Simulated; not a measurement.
# SiC/AlN/Hf: a contact from a semiconductor to a metal, part 5 of 5

Is SiC/AlN/Hf a contact for electrons or for holes? The semiconductor is SiC zinc blende(111), undoped, with its far face capped by hydrogen, and the metal is Hf hcp(0001), with AlN zinc blende(111) between them (whole bilayers). After relaxation the nearest pair at the metal is Hf–Al at 3.23 Å, at a slant. The common net has a side of 3.097 Å, which strains the semiconductor by +0.0 %, the layer between by -0.5 % and the metal by -3.2 %, against typed lattice constants near PBE's. The first steps treat the bulk crystals alone.

PBE DFT, plane waves, PAW files (the session's first sound run).

So far. Step 7 (The contact's transmission, atomic planes in the …): The semiconductor's channels close between -1.40 and +0.05 eV. In the worse lead the potential repeats within 43 meV, which the program flags as too much for a lead, so a field runs through the lead, as a polar stacking gives, or the lead is short.

## (9) The first cell with another functional, cutoff 500 eV

This step: r2SCAN DFT, plane waves, PAW files; ballistic transmission by layer matching between semi-infinite leads.

System of this step: SiC/AlN/Hf. The cell holds 37 atoms: 10 C, 10 Si, 2 N, 2 Al, 12 Hf and 1 H. Its edges and angles: a = 3.097 Å, b = 3.097 Å, c = 88.769 Å, α = 90.0°, β = 90.0°, γ = 120.0°. Regions: left electrode, 20 atoms (10 C and 10 Si); barrier, 4 atoms (2 N and 2 Al); right electrode, 12 atoms (12 Hf). Vacuum lies along c.

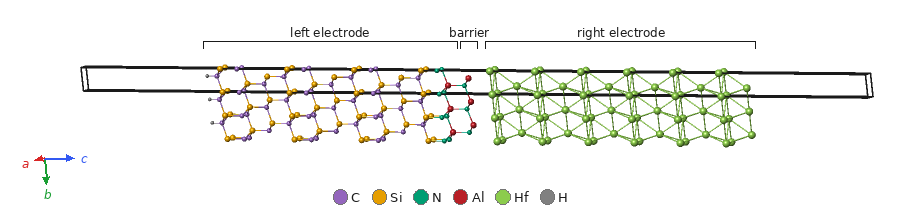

The cell of this step (carbon purple, silicon orange, nitrogen teal, aluminium red, hafnium green, hydrogen grey). 1×3×1 cells are drawn. Some periodic images of atoms are drawn too.

r2SCAN opens the gap somewhat, so the first cell is run again with it to see how the barriers share the change.

The input, input.yaml:

```yaml
crystal:
  lattice:
    - [3.097, 0.0, 0.0]
    - [-1.5485, 2.6820806755, 0.0]
    - [0.0, 0.0, 88.768913552]
  atoms:
    - { symbol: C, position: [0.66666667, 0.33333333, 0.170104594] }
    - { symbol: Si, position: [0.0, 0.0, 0.1772254352] }
    - { symbol: C, position: [0.0, 0.0, 0.1985906071] }
    - { symbol: Si, position: [0.33333333, 0.66666667, 0.2057114482] }
    - { symbol: C, position: [0.33333333, 0.66666667, 0.2270766201] }
    - { symbol: Si, position: [0.66666667, 0.33333333, 0.2341974613] }
    - { symbol: C, position: [0.66666667, 0.33333333, 0.2555626332] }
    - { symbol: Si, position: [0.0, 0.0, 0.2626834744] }
    - { symbol: C, position: [0.0, 0.0, 0.2840486462] }
    - { symbol: Si, position: [0.33333333, 0.66666667, 0.2911694874] }
    - { symbol: C, position: [0.33333333, 0.66666667, 0.3125346593] }
    - { symbol: Si, position: [0.66666667, 0.33333333, 0.3196555005] }
    - { symbol: C, position: [0.66666667, 0.33333333, 0.3410206724] }
    - { symbol: Si, position: [0.0, 0.0, 0.3481415135] }
    - { symbol: C, position: [0.0, 0.0, 0.3695066854] }
    - { symbol: Si, position: [0.33333333, 0.66666667, 0.3766275266] }
    - { symbol: C, position: [0.33333333, 0.66666667, 0.3979926985] }
    - { symbol: Si, position: [0.66666667, 0.33333333, 0.4051135397] }
    - { symbol: C, position: [0.66666667, 0.33333333, 0.4266238458] }
    - { symbol: Si, position: [0.0, 0.0, 0.4333523128] }
    - { symbol: "N", position: [0.0, 0.0, 0.4536379017] }
    - { symbol: Al, position: [0.33333333, 0.66666667, 0.4614820342] }
    - { symbol: "N", position: [0.33333333, 0.66666667, 0.4824044707] }
    - { symbol: Al, position: [0.66666667, 0.33333333, 0.4907671769] }
    - { symbol: Hf, position: [0.0, 0.0, 0.5211137625] }
    - { symbol: Hf, position: [0.33333333, 0.66666667, 0.5492272153] }
    - { symbol: Hf, position: [0.0, 0.0, 0.5787379875] }
    - { symbol: Hf, position: [0.33333333, 0.66666667, 0.6080212257] }
    - { symbol: Hf, position: [0.0, 0.0, 0.6373044639] }
    - { symbol: Hf, position: [0.33333333, 0.66666667, 0.6665877022] }
    - { symbol: Hf, position: [0.0, 0.0, 0.6958709404] }
    - { symbol: Hf, position: [0.33333333, 0.66666667, 0.7251541786] }
    - { symbol: Hf, position: [0.0, 0.0, 0.7544374168] }
    - { symbol: Hf, position: [0.33333333, 0.66666667, 0.783720655] }
    - { symbol: Hf, position: [0.0, 0.0, 0.8130038932] }
    - { symbol: Hf, position: [0.33333333, 0.66666667, 0.8422871314] }
    - { symbol: H, position: [0.66666667, 0.33333333, 0.1577128686] }
kpoints:
  mp_grid: { grid: [12, 12, 1] }
scf:
  occupations: { method: fermi_dirac, width: 0.1 }
  max_iter: 150
hamiltonian:
  xc: r2scan
efield:
  axis: 3
  dipole_correction: true
output:
  transmission:
    kmesh: [18, 18]
    e_range: [-2.5, 2.5]
    de: 0.05
    leads: [[8, 10], [30, 32]]
  dos: { projected: true, e_range: [-6, 5], de: 0.05 }
  write_potential: true
  write_density: true
  volumetric_format: npy
```

The run is started by

```sh
dft run input.yaml --threads 4 --pin off --max-ram 12288MiB --backend cpu --events-out ev --progress --plain --runs-dir out
```

Numbers of over 12 decimals in the logs are rounded to 6 here.

Log:

```text
[...]
Crystal: 37 atoms, lattice volume = 737.350 Å³
Basis set: ecut = 500 eV, 18863 PW (Γ), exchange–correlation on 96×96×2592 points (64 copies of the dense FFT grid, shifted against one another)
Bands: 246, of which v1, the nominal top of the filled ones, is band 205 counted from 1 (204 counted from 0)
Symmetry: 6 space group operations
[...]
k-points: 19 of 144 (time reversal used)
[...]
SCF iter   1: F=—  HF=-199581.222398 eV  |F-HF|=—  |Δ(HF+E_count)|=         —  Δρ=1.30e-2  dr2=5.41e2  dr2_τ=2.00e0  ethr=1.77e-3  p=-0.019 e·Å  D=-4.72e-3 V/Å  ΔV_dip=0.42 eV  dr2_dipole=3.58e2  V_vac-E_F(+/−)=4.67/4.25 eV  ⟨swp⟩=7.1  Hψ=20991  notcnv=0  defer=114
[...]
SCF iter  24: F=-199580.660285 eV  HF=-199580.660285 eV  |F-HF|=1.11e-9  |Δ(HF+E_count)|=   3.06e-9  Δρ=2.98e-7  dr2=6.73e-9  dr2_τ=2.88e-11  ethr=1.48e-11  p=-0.083 e·Å  D=-2.05e-2 V/Å  ΔV_dip=1.82 eV  dr2_dipole=1.54e-9  V_vac-E_F(+/−)=4.53/2.71 eV  ⟨swp⟩=1.8  Hψ=10405  notcnv=0
SCF 1 converged in 24 iterations: F = -199580.660285 eV  dr2 = 6.73e-9
[...]
transmission: 208 of 2035 steps passed
transmission: 412 of 2035 steps passed
[...]
transmission: 2035 of 2035 steps passed
[...]
SCF converged after 24 iterations
an eigenvalue changed by more than its tolerance at an iteration that met the thresholds in force, so the SCF went on 1 time: the last check found none over its tolerance
Free energy (F): -199580.660285 eV
[...]
Internal energy: -199580.303398 eV  (E = F + TS)
E sigma→0 (E₀):  -199580.481842 eV
Entropy (-TS):   -0.356887 eV (-9.646 meV/atom)
Fermi energy:    9.890918 eV
Dipole field:    D = -0.020495 V/Å  (p = -0.083513 e·Å, saw-weighted, corrected)
Work function:   Φ+ = 4.5296 eV   Φ− = 2.7103 eV
[...]
--- Band table (eV; the first three rows and the last of 19) ---
  k-point 0: bands = [... 201 lower, 10.4276, 10.6667, 10.8375, 10.9277, 11.2875, 11.2875, 11.2945, 11.2945, ... 37 higher]
  k-point 1: bands = [... 201 lower, 10.4375, 10.6283, 10.6819, 10.6979, 10.9914, 11.0214, 11.0919, 11.1402, ... 37 higher]
  k-point 2: bands = [... 201 lower, 10.0833, 10.1144, 10.1936, 10.3105, 10.4426, 10.4921, 10.6431, 10.8181, ... 37 higher]
  k-point 18: bands = [... 201 lower, 8.5898, 8.6400, 8.9187, 9.6856, 9.6925, 9.7565, 9.7704, 9.8724, ... 37 higher]
--- Transmission ---
  basis      : 85 plane waves across, 55 finite elements along
  points     : 37, standing for a mesh of 18 x 18
[...]
channels       : 0.000000e0 a spin
[...]
slowest decay  : 0.0194 /Å at (0.5000, 0.0000)
[...]
channels       : 6.111111e-1 a spin
[...]
slowest decay  : 0.0527 /Å at (0.2222, 0.0000)
  junction   : crystal 0 to crystal 1, 26.48 to 58.57 Å
    transmission   : 0.000000e0 a spin
[...]
```

Run time: 15 min. Hardware: 4 threads of Arm Neoverse V1, shared host; peak memory 8.3 GiB; 59 min of CPU time.

Numbers from this step:

```
free energy                      : -199580.6603 eV
Fermi energy                     : 9.891 eV
channels of the upper lead       : 0.6111
potential step in the lower lead : 44.4 meV
potential step in the upper lead : 8.3 meV
work function, upper face        : 4.530 eV
work function, lower face        : 2.710 eV
dipole moment                    : -0.08351 e·Å
dipole field                     : -0.02049 V/Å
```

One spin. Transmission, zone mean against energy, zero at the Fermi level:

| energy (eV) | transmission, zone mean |
| --- | --- |
| -2.500 | 0.00172 |
| -2.000 | 0 |
| -1.500 | 0 |
| -1.000 | 0 |
| -0.500 | 0 |
| 0.000 | 0 |
| 0.500 | 0 |
| 1.000 | 0.115 |
| 1.200 | 0.125 |
| 1.500 | 0.0338 |
| 2.000 | 0.0512 |
| 2.500 | 0.0387 |

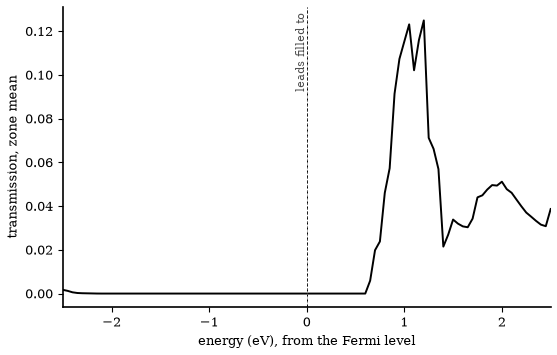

Transmission, zone mean, plotted against energy.

One spin. Table of open channels, zone mean by energy, zero at the Fermi level:

| energy (eV) | lower lead | upper lead |
| --- | --- | --- |
| -2.5000 | 0.676 | 0.602 |
| -2.2500 | 0.435 | 0.639 |
| -2.0000 | 0.287 | 0.497 |
| -1.7500 | 0.0648 | 0.515 |
| -1.5000 | 0 | 0.793 |
| -1.2500 | 0 | 1.08 |
| -1.0000 | 0 | 1.44 |
| -0.7500 | 0 | 1.12 |
| -0.5000 | 0 | 0.481 |
| -0.2500 | 0 | 0.469 |
| 0.0000 | 0 | 0.611 |
| 0.2500 | 0.0648 | 0.960 |
| 0.5000 | 0.102 | 1.34 |
| 0.7500 | 0.139 | 1.23 |
| 1.0000 | 0.213 | 1.10 |
| 1.2500 | 0.306 | 0.769 |
| 1.5000 | 0.343 | 0.617 |
| 1.7500 | 0.472 | 0.867 |
| 2.0000 | 0.528 | 0.923 |
| 2.2500 | 0.602 | 0.923 |
| 2.5000 | 0.713 | 1.07 |

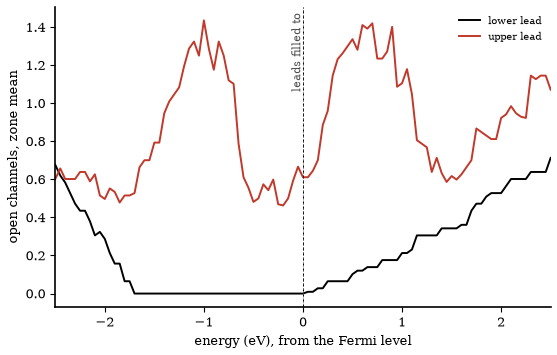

Open channels, zone mean against energy.

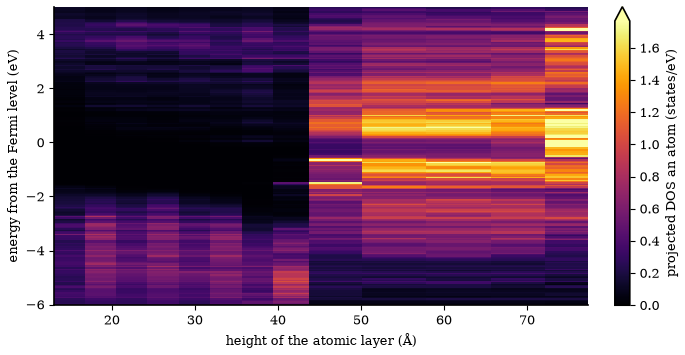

Projected DOS an atom over height of the atomic layer and energy from the Fermi level. Layers: H C Si C Si C Si C Si C Si C Si C Si C Si C Si C Si N Al N Al Hf Hf Hf Hf Hf Hf Hf Hf Hf Hf Hf Hf; projections on atoms miss part of the total, and the computed bands can run out at the top of the range; a column is the mean of 3 neighbouring layers, the last of those left over.

The semiconductor's channels close between -1.75 and +0.05 eV. In the worse lead the potential repeats within 44 meV, which the program flags as too much for a lead, so a field runs through the lead, as a polar stacking gives, or the lead is short.

## (10) A repeat with changed settings

This step: PBE DFT, plane waves, PAW files; ballistic transmission by layer matching between semi-infinite leads; changed: scf.mixing.algorithm = "anderson", scf.mixing.beta = 0.9, scf.mixing.ndim = 2, accuracy = "medium".

This run repeats an earlier one, its twin (the mis run, 4 atomic planes between the electrodes), with four settings changed (scf.mixing.algorithm, scf.mixing.beta, scf.mixing.ndim, accuracy; files written aside). It is meant to test how the run responds to these settings. Where the input is shown as a difference, that is against the step before, not the twin.

Changes to input.yaml since step 9:

```diff
@@ -48,4 +48,5 @@
   max_iter: 150
+  mixing: { algorithm: anderson, beta: 0.9, ndim: 2 }
 hamiltonian:
-  xc: r2scan
+  xc: pbe
 efield:
@@ -63 +64,2 @@
   volumetric_format: npy
+accuracy: medium
```

Log:

```text
Engine: dft, aarch64-unknown-linux-gnu
Pseudopotentials: kind: paw
Pseudopotential: C, paw, valence charge 4, recommended cutoff 420 eV (normal), C.paw
Pseudopotential: Si, paw, valence charge 4, recommended cutoff 420 eV (normal), Si.paw
Pseudopotential: N, paw, valence charge 5, recommended cutoff 420 eV (normal), N.paw
Pseudopotential: Al, paw, valence charge 3, recommended cutoff 420 eV (normal), Al.paw
Pseudopotential: Hf, paw, valence charge 26, recommended cutoff 420 eV (normal), Hf.paw
Pseudopotential: H, paw, valence charge 1, recommended cutoff 420 eV (normal), H.paw
Functional definition: PBE
  parameter kappa = 0.804
  parameter beta = 0.066725
  exchange = pbe_x(kappa = kappa, mu = beta*pi^2/3)
  correlation = pbe_c(beta = beta)
Crystal: 37 atoms, lattice volume = 737.350 Å³
Basis set: ecut = 420 eV, 14337 PW (Γ)
Bands: 246, of which v1, the nominal top of the filled ones, is band 205 counted from 1 (204 counted from 0)
Symmetry: 6 space group operations
Space group: P3m1 (ITA 156), of the structure as read, at distance tolerance 9.0e-5 Å
k-points: 19 of 144 (time reversal used)
Non-local potential: C, projectors of the file, l = 0: 2, l = 1: 2, l = 2: 1
Non-local potential: Si, projectors of the file, l = 0: 2, l = 1: 2, l = 2: 2
Non-local potential: N, projectors of the file, l = 0: 2, l = 1: 2, l = 2: 1
Non-local potential: Al, projectors of the file, l = 0: 2, l = 1: 2, l = 2: 1
Non-local potential: Hf, projectors of the file, l = 0: 3, l = 1: 2, l = 2: 2, l = 3: 3
Non-local potential: H, projectors of the file, l = 0: 2, l = 1: 1
PAW form: soft (Blöchl's): semilocal exchange-correlation on the pseudo side does not see the compensation charge
PAW one-centre angular grid: C, 110 points (default); XC on 64 Gauss nodes
PAW one-centre angular grid: Si, 110 points (default); XC on 64 Gauss nodes
PAW one-centre angular grid: N, 110 points (default); XC on 64 Gauss nodes
PAW one-centre angular grid: Al, 110 points (default); XC on 64 Gauss nodes
PAW one-centre angular grid: Hf, 590 points (default); XC on 64 Gauss nodes
PAW one-centre angular grid: H, 110 points (default); XC on 64 Gauss nodes
Initial density: superposition of atomic densities (neutral atoms: chi_scale 0, normalization atom), corrected by the library's trained network
Initial wavefunctions: pseudopotential atomic-orbital guess
Functional: x = pbe(κ = 0.804, μ = 0.219515), c = pbe(β = 0.066725)
SCF iter   1: F=—  HF=-199391.685334 eV  |F-HF|=—  |Δ(HF+E_count)|=         —  Δρ=1.35e-2  dr2=6.94e2  ethr=1.77e-3  p=-0.019 e·Å  D=-4.72e-3 V/Å  ΔV_dip=0.42 eV  dr2_dipole=4.82e2  V_vac-E_F(+/−)=4.56/4.14 eV  ⟨swp⟩=7.3  Hψ=20762  notcnv=0  defer=111
[...]
SCF iter   9: F=—  HF=-199390.445620 eV  |F-HF|=—  |Δ(HF+E_count)|=   5.79e-1  Δρ=2.20e-3  dr2=2.42e-1  ethr=8.05e-4  p=0.000 e·Å  D=4.77e-5 V/Å  ΔV_dip=-0.00 eV  dr2_dipole=2.43e-1  V_vac-E_F(+/−)=4.44/4.44 eV  ⟨swp⟩=4.5  Hψ=11534  notcnv=0  defer=181  κ⁻¹=1.0e0(r=1)
SCF iter  10: F=—  HF=-199390.586164 eV  |F-HF|=—  |Δ(HF+E_count)|=   1.41e-1  Δρ=4.66e-3  dr2=8.56e-1  ethr=5.92e-5  p=-0.078 e·Å  D=-1.91e-2 V/Å  ΔV_dip=1.70 eV  dr2_dipole=6.92e-3  V_vac-E_F(+/−)=4.43/2.73 eV  ⟨swp⟩=5.2  Hψ=14036  notcnv=0  defer=188  κ⁻¹=1.0e0(r=1)
[...]
iteration 53: the SCF's residuals had fallen too slowly under its mixing. It goes on by minimising its free energy, and can end on another state than longer mixing would; under `scf.algorithm: density_mixing` no SCF does so, but by `scf.convergence.dm_fallback`
[...]
SCF iter  56: F=—  HF=-199390.410813 eV  |F-HF|=—  |Δ(HF+E_count)|=   6.36e-3  Δρ=9.49e-5  dr2=8.51e-3  ethr=2.44e-7  p=-0.072 e·Å  D=-1.77e-2 V/Å  ΔV_dip=1.57 eV  dr2_dipole=3.11e-4  V_vac-E_F(+/−)=4.43/2.86 eV  ⟨swp⟩=10.1  Hψ=16032  notcnv=0
SCF iter  57: F=—  HF=-199390.410704 eV  |F-HF|=—  |Δ(HF+E_count)|=   1.09e-4  Δρ=2.65e-5  dr2=2.64e-4  ethr=2.44e-7  p=-0.071 e·Å  D=-1.75e-2 V/Å  ΔV_dip=1.55 eV  dr2_dipole=1.74e-5  V_vac-E_F(+/−)=4.43/2.88 eV  ⟨swp⟩=6.7  Hψ=12761  notcnv=0
SCF iter  58: F=—  HF=-199390.410696 eV  |F-HF|=—  |Δ(HF+E_count)|=   7.36e-6  Δρ=7.65e-6  dr2=1.99e-5  ethr=6.45e-8  p=-0.071 e·Å  D=-1.75e-2 V/Å  ΔV_dip=1.55 eV  dr2_dipole=6.69e-7  V_vac-E_F(+/−)=4.43/2.87 eV  ⟨swp⟩=5.2  Hψ=10974  notcnv=0
SCF iter  59: F=—  HF=-199390.410696 eV  |F-HF|=—  |Δ(HF+E_count)|=   4.53e-7  Δρ=2.40e-6  dr2=2.03e-6  ethr=4.87e-9  p=-0.071 e·Å  D=-1.75e-2 V/Å  ΔV_dip=1.55 eV  dr2_dipole=8.55e-8  V_vac-E_F(+/−)=4.43/2.88 eV  ⟨swp⟩=1.8  Hψ=10104  notcnv=0
SCF iter  60: F=—  HF=-199390.410696 eV  |F-HF|=—  |Δ(HF+E_count)|=   4.92e-9  Δρ=2.34e-6  dr2=1.79e-6  ethr=4.96e-10  p=-0.071 e·Å  D=-1.75e-2 V/Å  ΔV_dip=1.55 eV  dr2_dipole=1.48e-7  V_vac-E_F(+/−)=4.43/2.88 eV  ⟨swp⟩=2.6  Hψ=10616  notcnv=0
SCF iter  61: F=—  HF=-199390.410696 eV  |F-HF|=—  |Δ(HF+E_count)|=   4.68e-8  Δρ=1.04e-6  dr2=3.89e-7  ethr=4.39e-10  p=-0.071 e·Å  D=-1.75e-2 V/Å  ΔV_dip=1.55 eV  dr2_dipole=1.17e-8  V_vac-E_F(+/−)=4.43/2.88 eV  ⟨swp⟩=1.3  Hψ=9659  notcnv=0
SCF iter  62: F=—  HF=-199390.410696 eV  |F-HF|=—  |Δ(HF+E_count)|=   3.73e-9  Δρ=8.31e-7  dr2=2.23e-7  ethr=9.52e-11  p=-0.071 e·Å  D=-1.75e-2 V/Å  ΔV_dip=1.55 eV  dr2_dipole=1.84e-8  V_vac-E_F(+/−)=4.43/2.88 eV  ⟨swp⟩=2.1  Hψ=10254  notcnv=0
SCF iter  63: F=—  HF=-199390.410696 eV  |F-HF|=—  |Δ(HF+E_count)|=   6.00e-9  Δρ=3.58e-7  dr2=4.58e-8  ethr=2.44e-11  p=-0.071 e·Å  D=-1.75e-2 V/Å  ΔV_dip=1.55 eV  dr2_dipole=1.56e-9  V_vac-E_F(+/−)=4.43/2.88 eV  ⟨swp⟩=1.1  Hψ=9514  notcnv=0
SCF iter  64: F=-199390.410696 eV  HF=-199390.410696 eV  |F-HF|=3.01e-8  |Δ(HF+E_count)|=  2.91e-10  Δρ=2.92e-7  dr2=2.72e-8  ethr=1.12e-11  p=-0.071 e·Å  D=-1.75e-2 V/Å  ΔV_dip=1.55 eV  dr2_dipole=2.06e-9  V_vac-E_F(+/−)=4.43/2.88 eV  ⟨swp⟩=1.5  Hψ=9831  notcnv=0
SCF iter  65: F=-199390.410696 eV  HF=-199390.410696 eV  |F-HF|=3.06e-8  |Δ(HF+E_count)|=   1.16e-9  Δρ=2.92e-7  dr2=2.71e-8  ethr=6.65e-12  p=-0.071 e·Å  D=-1.75e-2 V/Å  ΔV_dip=1.55 eV  dr2_dipole=2.17e-9  V_vac-E_F(+/−)=4.43/2.88 eV  ⟨swp⟩=1.0  Hψ=9541  notcnv=0
SCF 1 converged in 65 iterations: F = -199390.410696 eV  dr2 = 2.71e-8
[...]
```

The job ended after 74 min (4 threads; peak memory 9.3 GiB).

The run was cut off at the time limit after its SCF cycle had converged; no result of it is taken.

## (11) Summary of results

* valence edge of the semiconductor lead against the Fermi level, 4 planes: -1.40 eV
* conduction edge of the semiconductor lead against the Fermi level, 4 planes: +0.05 eV
* valence edge of the semiconductor lead against the Fermi level, 6 planes: -1.40 eV
* conduction edge of the semiconductor lead against the Fermi level, 6 planes: +0.05 eV
* valence edge of the semiconductor lead against the Fermi level, 8 planes: -1.40 eV
* conduction edge of the semiconductor lead against the Fermi level, 8 planes: +0.05 eV
* valence edge of the semiconductor lead against the Fermi level, r2SCAN: -1.75 eV
* conduction edge of the semiconductor lead against the Fermi level, r2SCAN: +0.05 eV

The metal's Fermi level lies in the gap of the semiconductor, 0.05 eV under the first conduction channel and 1.40 eV over the last valence one, as read in the lead, away from the contact; bands can bend on the way there. The edges are read from the typed mesh and energy grid, to 0.05 eV at best; the semiconductor's potential still steps by 43 meV a period, so they depend on where the lead is cut. Adding 4 atomic planes to the layer under the metal moves the conduction edge by +0.00 eV, about one grid step or less. r2SCAN moves the edges to -1.75 and +0.05 eV, 1.80 eV apart on the grid against 1.45 eV. The semiconductor is undoped and only a few nanometres thick, with its far face capped by hydrogen. A semilocal functional narrows gaps, and the two barriers add up to the gap, so their sum is too small. No spin-orbit coupling, phonons, disorder or image charges enter; the interfaces are ordered, one cell wide and lattice-matched by strain. Semilocal gaps are too small, which can bring a band edge of the barrier nearer to the Fermi level than it is.

[Logs are printed without paths, hosts, clocks, repeated set-up lines and the standing remarks that a program may print on its own settings, such as how far it seeks lower states.]

[Hosts, paths, dates, database ids (printed as entryN), source tags and the programs' standing remarks are cut or masked in the printed files.]
